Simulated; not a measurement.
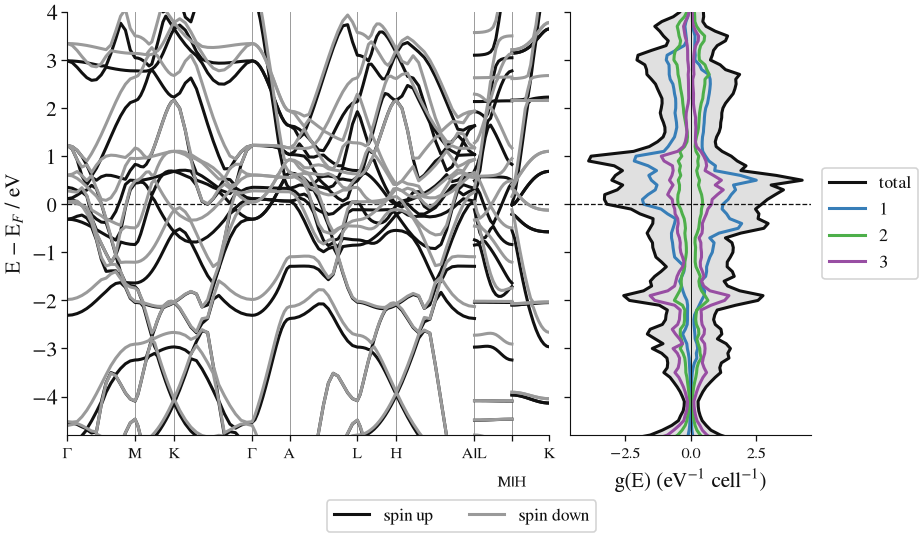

Band structure and density of states. Energies are counted from the Fermi level. The partial curves are projected on Löwdin-orthogonalised atomic shells. Spin-down states are drawn negative.

Structure: TaNbN2, space group P6/mmm, 4 atoms in the cell.

Level of theory: DFT PBE, scalar-relativistic, plane waves, PAW, spin-polarised, 12×12×8 k mesh, 420 eV cutoff.

> Assign each number in the legend. The candidates: N 2p, Nb 4d, Ta 5d.

1 is Ta 5d; 2 is Nb 4d; 3 is N 2p.

> Is there a gap at the Fermi level?

A metal: bands cross the Fermi level along this path.

The structure is an invented one, so it need not be a known or stable phase. Spin-orbit coupling is left out, which matters for Ta.

Cost: the run behind this (4 atoms in its input, 2 SCF iterations) took 2.4 min of wall time on one thread of AMD EPYC (Zen 3), with a peak memory of 0.54 GiB. The host was shared, and the program was a development build.
